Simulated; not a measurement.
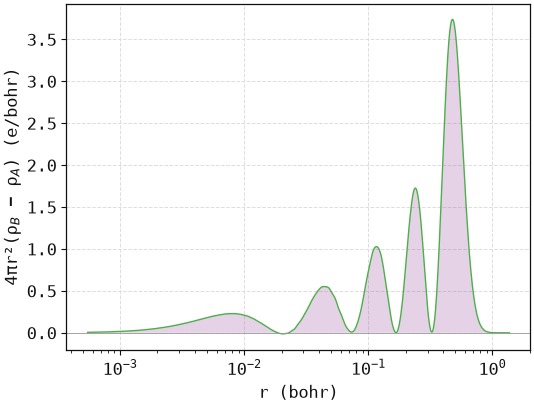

Two charge states of uranium were computed: U⁷⁹⁺ in [Ne] 3s2 5s1; U⁸⁰⁺ in [Ne] 3s2. Method: non-relativistic Kohn-Sham, PBE, spin-unpolarised, spherical densities, point nucleus; computed with the in-house radial solver.

The plot shows the radial density of run B less that of run A; on the logarithmic r axis, areas aren't charges.

Q: Which run is A and which is B? Where does the charge move?

Answer: A is U⁸⁰⁺ in [Ne] 3s2; B is U⁷⁹⁺ in [Ne] 3s2 5s1. B holds 1.0 electrons more than A where the difference is positive (most at r = 0.48 bohr) and hardly less anywhere, a net change of +1. The energy of B less that of A is −3636 eV.

Run times: two timed runs behind this needed 0.03 s of wall time each, on one thread (processor not recorded).
